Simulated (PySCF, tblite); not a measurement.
# C4H17BGeN2: geometry, infrared bands and NMR shifts

What infrared bands and NMR shifts should C4H17BGeN2 (`CC[B@@H-]([NH][GeH2][CH3])[NH2+]C`) show?

Computed with tblite 0.8.0 and PySCF 2.14.0, with density-fitted response routines of our own, on a single molecule in the gas phase. Atoms are numbered from 0 throughout.

**1. The starting structure**

25 atoms, charge 0, multiplicity 1; geometry from: force field or distance geometry start.

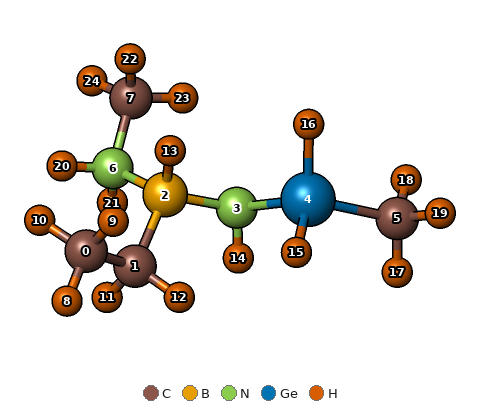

The starting geometry (carbon brown, boron amber, nitrogen green, germanium blue, hydrogen orange), atoms numbered.

**2. Optimising the geometry with GFN2-xTB**

The job: settings as JSON, then the geometry in Å.

```
{"job": {"kind": "relax", "xc": "GFN2-xTB", "basis": "xTB"}, "charge": 0, "multiplicity": 1}
C     -1.671600    -2.428900    -0.058100
C     -0.849500    -1.430100    -0.872900
B     -0.609200    -0.037100    -0.062700
N      0.691300     0.657600    -0.535700
Ge     2.149700    -0.047900     0.423500
C      3.778000     0.801300    -0.214600
N     -1.812100     0.924100    -0.332200
C     -1.764200     2.102900     0.548100
H     -1.808800    -3.362200    -0.643000
H     -1.172200    -2.682400     0.899600
H     -2.686600    -2.007000     0.163800
H     -1.355500    -1.236100    -1.829200
H      0.130700    -1.902500    -1.079400
H     -0.563200    -0.262900     1.105400
H      0.845700     0.463200    -1.539900
H      2.250700    -1.575100     0.204200
H      1.975900     0.246400     1.931800
H      3.911100     0.590800    -1.294400
H      3.715400     1.900200    -0.042700
H      4.654800     0.397400     0.354900
H     -2.715400     0.422600    -0.150300
H     -1.796200     1.240900    -1.324000
H     -1.811900     1.807400     1.627300
H     -0.854600     2.686500     0.363400
H     -2.643400     2.755200     0.334400
```

Started as:

```bash
$ OMP_NUM_THREADS=1 python probes_run.py task.json out
```

One launch serves the whole session: the jobs run in the order shown.

The program printed:

```text
step      E/eV     max force
  0    -713.53944    1.538
  1    -713.72595    0.839
  2    -713.81577    0.512
  3    -713.84411    0.461
  4    -713.87471    0.309
  5    -713.88821    0.329
  6    -713.90202    0.373
  7    -713.91296    0.273
  8    -713.92381    0.243
  9    -713.93250    0.209
 10    -713.93952    0.202
 11    -713.94579    0.222
 12    -713.95214    0.212
 13    -713.95806    0.186
 14    -713.96338    0.168
 15    -713.96806    0.155
 16    -713.97212    0.162
 17    -713.97586    0.147
 18    -713.97941    0.156
 19    -713.98262    0.132
 20    -713.98536    0.148
 21    -713.98759    0.101
 22    -713.98985    0.093
 23    -713.99281    0.123
 24    -713.99647    0.199
 25    -713.99989    0.179
 26    -714.00227    0.094
 27    -714.00396    0.093
 28    -714.00575    0.121
 29    -714.00783    0.164
 30    -714.00981    0.132
 31    -714.01161    0.102
 32    -714.01357    0.151
 33    -714.01597    0.161
 34    -714.01864    0.159
 35    -714.02108    0.109
 36    -714.02306    0.101
 37    -714.02505    0.124
 38    -714.02747    0.141
 39    -714.03011    0.149
 40    -714.03279    0.123
 41    -714.03565    0.155
 42    -714.03882    0.137
 43    -714.04206    0.145
 44    -714.04482    0.132
 45    -714.04703    0.103
 46    -714.04925    0.119
 47    -714.05207    0.121
 48    -714.05533    0.161
 49    -714.05817    0.124
 50    -714.06005    0.086
 51    -714.06135    0.083
 52    -714.06271    0.124
 53    -714.06436    0.140
 54    -714.06603    0.104
 55    -714.06740    0.076
 56    -714.06827    0.103
 57    -714.06947    0.091
 58    -714.07095    0.080
 59    -714.07249    0.112
 60    -714.07462    0.120
 61    -714.07703    0.146
 62    -714.07961    0.125
 63    -714.08202    0.082
 64    -714.08431    0.100
 65    -714.08646    0.105
 66    -714.08847    0.122
 67    -714.09042    0.100
 68    -714.09223    0.082
 69    -714.09371    0.091
 70    -714.09497    0.105
 71    -714.09658    0.097
 72    -714.09956    0.104
 73    -714.10189    0.123
 74    -714.10456    0.112
 75    -714.10613    0.077
 76    -714.10757    0.083
 77    -714.10906    0.093
 78    -714.11091    0.126
 79    -714.11274    0.117
 80    -714.11428    0.075
 81    -714.11565    0.078
 82    -714.11734    0.094
 83    -714.11908    0.120
 84    -714.12058    0.132
 85    -714.12196    0.075
 86    -714.12362    0.077
 87    -714.12485    0.093
 88    -714.12741    0.133
 89    -714.12966    0.099
 90    -714.13157    0.079
 91    -714.13287    0.071
 92    -714.13423    0.091
 93    -714.13601    0.116
 94    -714.13763    0.096
 95    -714.13910    0.087
 96    -714.13992    0.058
 97    -714.14056    0.041
 98    -714.14096    0.045
 99    -714.14145    0.055
100    -714.14192    0.052
101    -714.14242    0.043
102    -714.14284    0.035
103    -714.14315    0.030
104    -714.14336    0.029
105    -714.14353    0.023
106    -714.14365    0.021
107    -714.14374    0.026
108    -714.14383    0.027
109    -714.14395    0.023
110    -714.14412    0.033
111    -714.14434    0.035
112    -714.14457    0.033
113    -714.14476    0.035
114    -714.14491    0.027
115    -714.14505    0.023
116    -714.14521    0.025
117    -714.14539    0.029
118    -714.14562    0.034
119    -714.14583    0.035
120    -714.14602    0.025
121    -714.14618    0.030
122    -714.14632    0.034
123    -714.14646    0.027
124    -714.14657    0.020
125    -714.14664    0.021
126    -714.14672    0.017
127    -714.14682    0.021
128    -714.14695    0.022
129    -714.14709    0.020
130    -714.14722    0.021
131    -714.14732    0.017
132    -714.14740    0.021
133    -714.14746    0.017
134    -714.14751    0.014
135    -714.14756    0.012
136    -714.14762    0.020
137    -714.14769    0.025
138    -714.14778    0.023
139    -714.14789    0.024
140    -714.14799    0.022
141    -714.14808    0.020
142    -714.14815    0.024
143    -714.14823    0.027
144    -714.14833    0.023
145    -714.14843    0.026
146    -714.14852    0.019
147    -714.14859    0.017
148    -714.14864    0.014
149    -714.14868    0.016
150    -714.14872    0.014
151    -714.14876    0.014
152    -714.14880    0.014
153    -714.14883    0.013
154    -714.14886    0.012
155    -714.14889    0.012
156    -714.14891    0.010
```

Step by step: (not every step is listed)

```csv
step,energy from step 0 (eV),largest force (eV/Å)
0,0.0000,1.5376
1,-0.1865,0.8386
2,-0.2763,0.5119
3,-0.3047,0.4610
4,-0.3353,0.3091
5,-0.3488,0.3294
6,-0.3626,0.3726
7,-0.3735,0.2732
8,-0.3844,0.2429
22,-0.4504,0.0928
36,-0.4836,0.1011
50,-0.5206,0.0862
64,-0.5449,0.0999
78,-0.5715,0.1260
92,-0.5948,0.0913
106,-0.6042,0.0210
120,-0.6066,0.0251
134,-0.6081,0.0145
148,-0.6092,0.0143
151,-0.6093,0.0136
152,-0.6094,0.0140
153,-0.6094,0.0130
154,-0.6094,0.0122
155,-0.6095,0.0124
156,-0.6095,0.0098
```

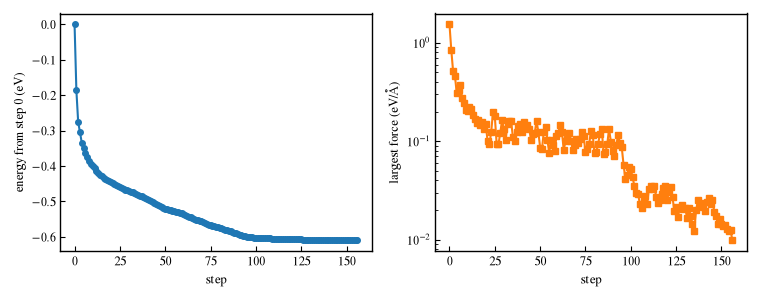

Energy and force, step by step.

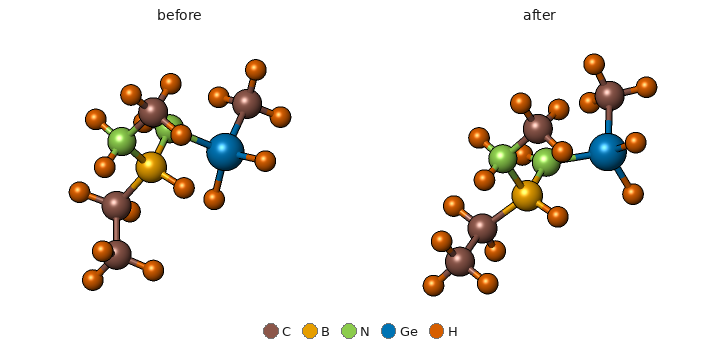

The geometry before (left) and after (right).

Close pairs (by a distance rule), those that changed most:

```csv
bond,before (Å),after (Å),change (Å)
B2–N6,1.563,1.695,+0.132
N3–Ge4,1.883,1.795,-0.088
B2–N3,1.548,1.498,-0.051
C5–H19,1.121,1.086,-0.035
N6–H20,1.049,1.015,-0.034
C7–H22,1.120,1.087,-0.033
Ge4–H16,1.547,1.515,-0.032
C0–H10,1.121,1.092,-0.030
```

The final coordinates are the input of the step that follows.

**3. Harmonic vibrations with GFN2-xTB**

The job: settings as JSON, then the geometry in Å.

```
{"job": {"kind": "ir", "xc": "GFN2-xTB", "basis": "xTB"}, "charge": 0, "multiplicity": 1}
C     -2.396609    -2.291377    -0.486581
C     -1.018224    -1.740292    -0.857159
B     -0.459393    -0.548079     0.099476
N      0.861792     0.000254    -0.344836
Ge     2.329017     0.309853     0.641679
C      3.615296     1.320035    -0.461368
N     -1.541641     0.734358    -0.141148
C     -1.299491     1.882177     0.722575
H     -2.646266    -3.167153    -1.085518
H     -2.415121    -2.581582     0.561486
H     -3.184681    -1.553880    -0.649107
H     -1.044671    -1.426754    -1.907581
H     -0.309640    -2.570458    -0.812710
H     -0.513139    -0.763038     1.266756
H      1.060832    -0.169372    -1.320768
H      3.016889    -0.919534     1.213679
H      1.889420     1.117039     1.845402
H      3.934005     0.734527    -1.320390
H      3.176993     2.244269    -0.830051
H      4.500804     1.574250     0.113205
H     -2.473008     0.354953    -0.002456
H     -1.431309     0.995287    -1.116586
H     -1.446041     1.582851     1.757411
H     -0.260195     2.182963     0.602032
H     -1.956553     2.722849     0.489933
```

The program printed:

```text
mode    cm-1     km/mol
  1      32.7      0.91
  2      48.8      0.32
  3      67.9      4.61
  4      70.7      2.61
  5      97.4      0.84
  6     120.3      0.14
  7     157.2      0.19
  8     176.5      4.35
  9     210.8      0.15
 10     226.0      5.91
 11     240.5      1.90
 12     327.4     12.18
 13     337.5      3.71
 14     359.4     31.92
 15     420.1     53.07
 16     444.9     16.61
 17     538.6    152.32
 18     577.8     36.69
 19     599.1     23.18
 20     633.5    157.14
 21     677.2     71.86
 22     736.4     54.43
 23     774.9    130.61
 24     793.2    140.69
 25     801.8    166.75
 26     859.2     59.62
 27     871.3    156.81
 28     948.7     44.86
 29     978.6      9.68
 30     992.9     95.61
 31    1032.0     10.13
 32    1040.8     19.95
 33    1065.3     21.71
 34    1076.2    208.26
 35    1103.7      6.86
 36    1119.1    107.12
 37    1188.2     70.96
 38    1235.9    189.10
 39    1254.6      1.09
 40    1263.5      8.47
 41    1321.3      6.63
 42    1335.1      4.08
 43    1401.2      3.57
 44    1413.5      0.47
 45    1462.6      3.85
 46    1474.9      0.08
 47    1478.7      0.03
 48    1479.6     27.09
 49    1496.3     37.62
 50    1515.2      1.01
 51    1517.6      4.00
 52    1528.2      2.53
 53    1835.9    437.93
 54    1897.4    548.42
 55    2466.6    201.54
 56    2915.2    100.98
 57    2968.4     31.82
 58    2980.2     47.81
 59    2982.3    131.78
 60    2999.5     73.63
 61    3008.5     52.03
 62    3011.1     28.72
 63    3030.0     34.02
 64    3031.5     43.92
 65    3032.8      6.37
 66    3053.2     10.74
 67    3374.7      3.85
 68    3392.7      8.01
 69    3405.0     18.07
```

The strongest bands and the atoms that carry them (share of the mass-weighted mode):

```csv
cm⁻¹,km/mol,atoms
634,157.1,"N3 17 %, H21 12 %, H20 11 %, H15 11 %"
802,166.8,"H18 37 %, H19 17 %, C5 16 %, H15 16 %"
871,156.8,"H16 51 %, H15 40 %"
1076,208.3,"H13 49 %, H21 15 %"
1236,189.1,"H14 63 %, N3 12 %, B2 10 %"
1836,437.9,H15 94 %
1897,548.4,H16 93 %
2467,201.5,H13 93 %
```

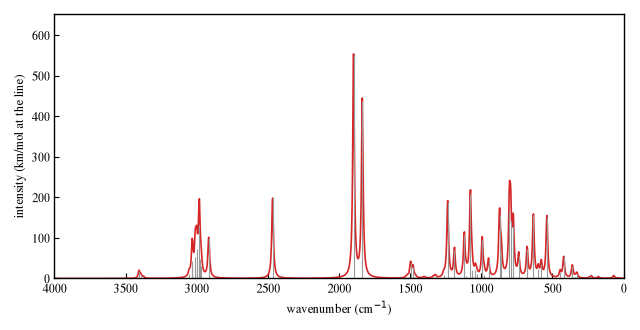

The infrared spectrum from these modes, unscaled. Lines are broadened to a width of 14 cm⁻¹ (Lorentzian).

**4. NMR shieldings: PBE0/pcSseg-1**

Settings changed since step 3:

```diff
@@ -1,2 +1,2 @@
-{"job": {"kind": "ir", "xc": "GFN2-xTB", "basis": "xTB"}, "charge": 0, "multiplicity": 1}
+{"job": {"kind": "nmr", "xc": "PBE0", "basis": "pcSseg-1"}, "charge": 0, "multiplicity": 1}
 C     -2.396609    -2.291377    -0.486581
```

With the program's defaults for keys left out, this is: GIAO PBE0/pcSseg-1 NMR shielding, non-relativistic, gas phase.

The program printed:

```text
coarse grid: 85584 points
cycle   1  E = -2373.0267764953  dE = -1.536e-01  |g| = 1.070e+00  |ddm| = 4.256e+00
cycle   2  E = -2372.9145529880  dE =  1.122e-01  |g| = 1.255e+00  |ddm| = 1.828e+00
cycle   3  E = -2373.1744318770  dE = -2.599e-01  |g| = 1.995e-01  |ddm| = 1.247e+00
cycle   4  E = -2373.1822620025  dE = -7.830e-03  |g| = 6.957e-02  |ddm| = 2.150e-01
cycle   5  E = -2373.1831623381  dE = -9.003e-04  |g| = 1.117e-02  |ddm| = 6.507e-02
cycle   6  E = -2373.1831936912  dE = -3.135e-05  |g| = 2.656e-03  |ddm| = 1.527e-02
cycle   7  E = -2373.1831952618  dE = -1.571e-06  |g| = 7.344e-04  |ddm| = 2.744e-03
final grid: 182392 points
cycle   8  E = -2373.1831769136  dE = -9.735e-08  |g| = 8.293e-04  |ddm| = 3.183e-03
cycle   9  E = -2373.1831768465  dE =  6.708e-08  |g| = 1.024e-03  |ddm| = 1.184e-03
cycle  10  E = -2373.1831770585  dE = -2.120e-07  |g| = 8.984e-05  |ddm| = 6.421e-04
cycle  11  E = -2373.1831770603  dE = -1.763e-09  |g| = 1.979e-05  |ddm| = 1.012e-04
cycle  12  E = -2373.1831770604  dE = -8.731e-11  |g| = 4.658e-06  |ddm| = 1.986e-05
converged SCF energy = -2373.1831770604

GIAO shielding tensors (ppm)
atom      isotropic    diamagn.    paramagn.     s11        s22        s33       span
  0 C      171.813     246.961     -75.147    162.665    166.000    186.775     24.109
  1 C      167.228     252.974     -85.746    159.034    163.585    179.064     20.030
  2 B      105.219     189.615     -84.396     92.910    109.384    113.362     20.452
  3 N      240.799     327.966     -87.167    209.197    219.395    293.805     84.608
  4 Ge    1396.817    2756.695   -1359.879   1304.195   1321.689   1564.566    260.371
  5 C      189.834     250.036     -60.202    179.818    191.453    198.231     18.413
  6 N      200.802     324.251    -123.450    170.484    208.438    223.483     52.999
  7 C      157.518     246.258     -88.740    136.766    151.070    184.717     47.951
  8 H       30.288      27.849       2.439     25.067     27.625     38.171     13.103
  9 H       30.680      30.347       0.333     26.282     28.933     36.825     10.544
 10 H       31.454      31.156       0.297     26.618     31.099     36.644     10.026
 11 H       31.995      35.099      -3.104     28.101     32.441     35.443      7.342
 12 H       30.991      33.934      -2.943     25.527     31.521     35.926     10.399
 13 H       29.353      34.766      -5.413     27.057     29.889     31.113      4.056
 14 H       33.050      37.988      -4.938     23.119     33.919     42.111     18.991
 15 H       26.663      30.111      -3.448     19.391     22.026     38.572     19.181
 16 H       27.108      31.201      -4.093     19.922     24.049     37.353     17.431
 17 H       31.395      29.983       1.413     26.442     29.061     38.683     12.241
 18 H       31.443      31.017       0.427     26.316     29.461     38.553     12.238
 19 H       31.611      27.211       4.400     26.415     27.697     40.720     14.305
 20 H       28.758      34.337      -5.579     20.216     28.036     38.023     17.806
 21 H       30.703      35.647      -4.944     25.791     28.667     37.650     11.859
 22 H       29.454      30.429      -0.975     25.688     26.936     35.738     10.050
 23 H       28.238      31.803      -3.565     22.262     30.100     32.352     10.090
 24 H       29.359      28.077       1.282     24.058     26.870     37.149     13.090
```

It took 3.3 min on 1 thread of Intel Xeon at 2.50GHz, shared host; peak memory 1.1 GiB.

Shifts follow as δ = σ(reference) − σ, with reference shieldings (ppm) from runs at the same level and on the same kind of geometry: ¹H TMS 31.72, ¹³C TMS 186.9, ¹⁵N NH3 267.7, ¹¹B BF3·OEt2 100.1, ⁷³Ge GeMe4 1331. The references are single molecules in the gas phase, so shifts against H2O, NH3, PH3, H3PO4 or CFCl3 are not on the usual liquid scales and can be off by tens of ppm. Atoms listed in one row are averaged.

```csv
atoms,environment,σ (ppm),δ (ppm)
C7,methyl carbon bonded to N,157.5,29.4
C1,sp3 CH2 bonded to B,167.2,19.7
C0,methyl carbon,171.8,15.1
C5,methyl carbon bonded to Ge,189.8,-2.9
H15,"hydrogen on a germanium bonded to C, N",26.66,5.05
H16,"hydrogen on a germanium bonded to C, N",27.11,4.61
H20,hydrogen on a donor nitrogen of a Lewis adduct,28.76,2.96
"H22, H23, H24",hydrogen on a methyl carbon bonded to N,29.02,2.70
H13,"hydrogen on a boron bonded to C, 2 N",29.35,2.36
H21,hydrogen on a donor nitrogen of a Lewis adduct,30.70,1.01
"H8, H9, H10",hydrogen on a methyl carbon,30.81,0.91
H12,hydrogen on an sp3 CH2 bonded to B,30.99,0.73
"H17, H18, H19",hydrogen on a methyl carbon bonded to Ge,31.48,0.23
H11,hydrogen on an sp3 CH2 bonded to B,31.99,-0.28
H14,"hydrogen on a nitrogen bonded to B, Ge",33.05,-1.33
B2,"boron bonded to C, 2 N, H",105.2,-5.2
N6,donor nitrogen of a Lewis adduct,200.8,66.9
N3,"nitrogen bonded to B, Ge, H",240.8,26.9
Ge4,"germanium bonded to C, N, 2 H",1397,-66
```

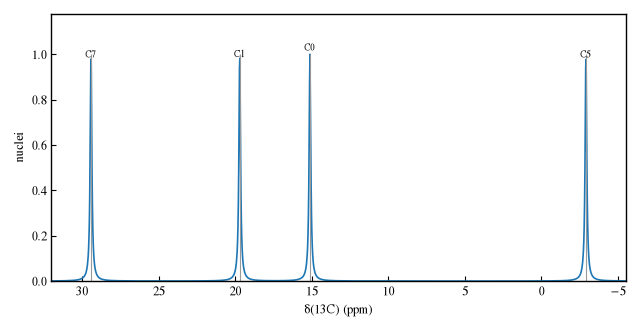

¹³C lines at the computed shifts, without couplings. Lines are broadened to a width of 0.13 ppm (Lorentzian).

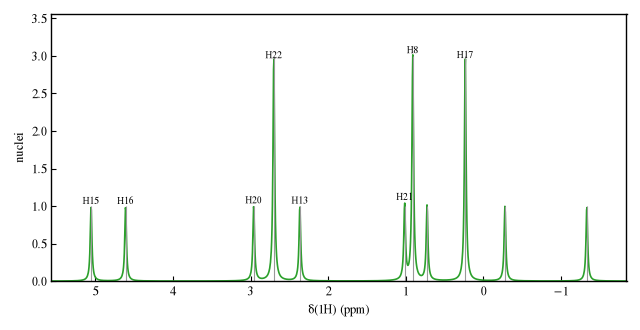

¹H lines at the computed shifts, without couplings. Lines are broadened to a width of 0.03 ppm (Lorentzian).

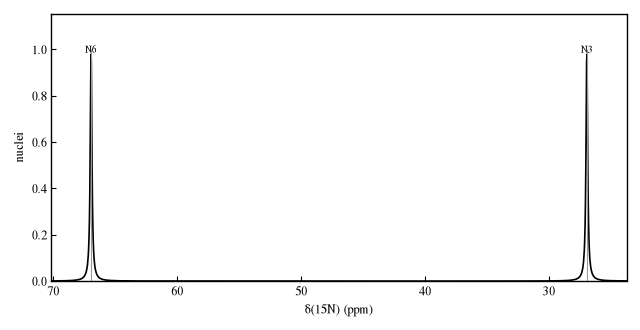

¹⁵N lines at the computed shifts, without couplings. Lines are broadened to a width of 0.16 ppm (Lorentzian).

The run also stored atomic charges by several schemes (e):

```csv
atoms,Mulliken,IAO,Hirshfeld,ESP fit
C0,-0.29,-0.41,-0.13,-0.18
C1,-0.49,-0.39,-0.16,-0.10
B2,0.38,0.03,0.05,0.31
N3,-0.82,-0.72,-0.31,-0.83
Ge4,0.59,0.78,0.37,0.73
C5,-0.56,-0.69,-0.21,-0.67
N6,-0.42,-0.30,-0.05,-0.33
C7,-0.13,-0.31,-0.05,-0.28
```

ESP fit charges:

C0 -0.18; C1 -0.10; B2 0.31; N3 -0.83; Ge4 0.73; C5 -0.67; N6 -0.33; C7 -0.28; H8 0.05; H9 0.04; H10 0.00; H11 -0.02; H12 0.02; H13 -0.16; H14 0.31; H15 -0.17; H16 -0.17; H17 0.16; H18 0.15; H19 0.15; H20 0.29; H21 0.28; H22 0.14; H23 0.16; H24 0.10

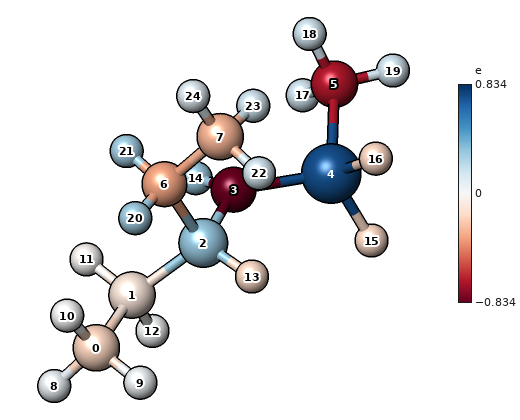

ESP fit charges, as colours on the atoms.

Mayer bond orders: C0–C1 1.06, C1–B2 0.94, B2–N3 0.92, N3–Ge4 0.94, Ge4–C5 0.99, B2–N6 0.49, N6–C7 0.96.

**5. Results**

| quantity | value |
| --- | --- |
| strongest single infrared mode (GFN2-xTB) | 1897 cm⁻¹, 548 km/mol |
| zero-point energy (GFN2-xTB) | 132.0 kcal/mol |
| ¹³C shifts against TMS (PBE0/pcSseg-1) | 29.4, 19.7, 15.1, -2.9 ppm |
| ¹H shifts against TMS (PBE0/pcSseg-1, means over atoms taken as alike) | 5.05, 4.61, 2.96, 2.70, 2.36, 1.01, 0.91, 0.73, 0.23, -0.28, -1.33 ppm |
| ¹¹B shifts against BF3·OEt2 (PBE0/pcSseg-1) | -5.2 ppm |
| ¹⁵N shifts against NH3 (PBE0/pcSseg-1) | 66.9, 26.9 ppm |
| ⁷³Ge shifts against GeMe4 (PBE0/pcSseg-1) | -66 ppm |

Relaxing lowered the energy by 0.609 eV in 156 steps; the close pair that moved most is B2–N6, from 1.563 to 1.695 Å. All 69 modes are real, so the xTB geometry is a minimum. The strongest single mode, at 1897 cm⁻¹, moves mainly H16. GFN2-xTB is a fitted tight-binding method: band positions and strengths are rough. Its intensities can rank the bands wrongly. C7 (methyl carbon bonded to N) lies farthest downfield among carbon, at 29.4 ppm; pulled downfield by the heteroatom. At PBE0/pcSseg-1: The widest tensor belongs to Ge4: span 260 ppm, with a paramagnetic part of -1360 ppm. Spin-orbit coupling is left out, which matters for shieldings and couplings at and beside the heavy atoms.
